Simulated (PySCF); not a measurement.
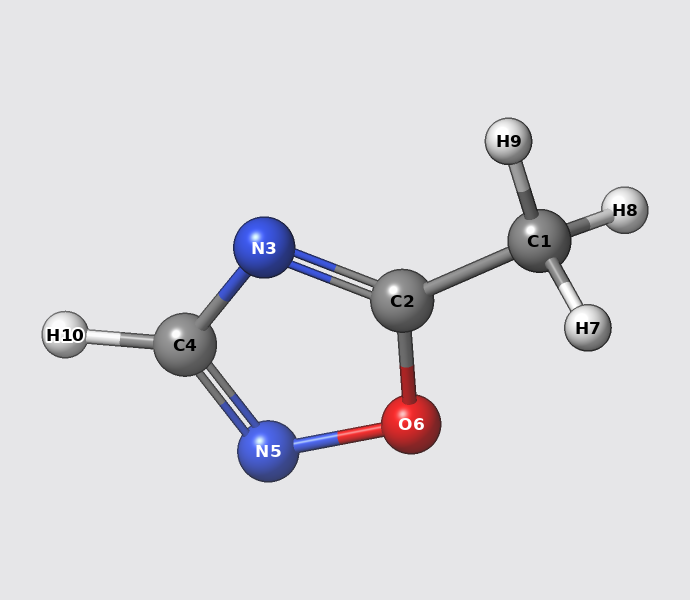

The geometry was computed by an optimisation with GFN2-xTB. No frequency run is at hand to confirm it as a minimum. Electric field gradients from the ground-state density, B3LYP/pcJ-1 (PySCF 2.14.0), non-relativistic apart from any core potentials.

Give the largest field-gradient component, the quadrupole coupling constant and the asymmetry for 14N at N3 (Q = 20.44 mb), 14N at N5 (Q = 20.44 mb), 17O at O6 (Q = −25.6 mb).

```tsv
atom	V_zz (a.u.)	e²qQ/h (MHz)	η
N3	−0.918	−4.41	0.05
N5	−1.238	−5.95	0.98
O6	1.717	−10.33	0.11
```

The B3LYP/pcJ-1 indirect spin-spin coupling run behind this (10 atoms in its input) needed 16 s (wall time) on one thread (processor not recorded).
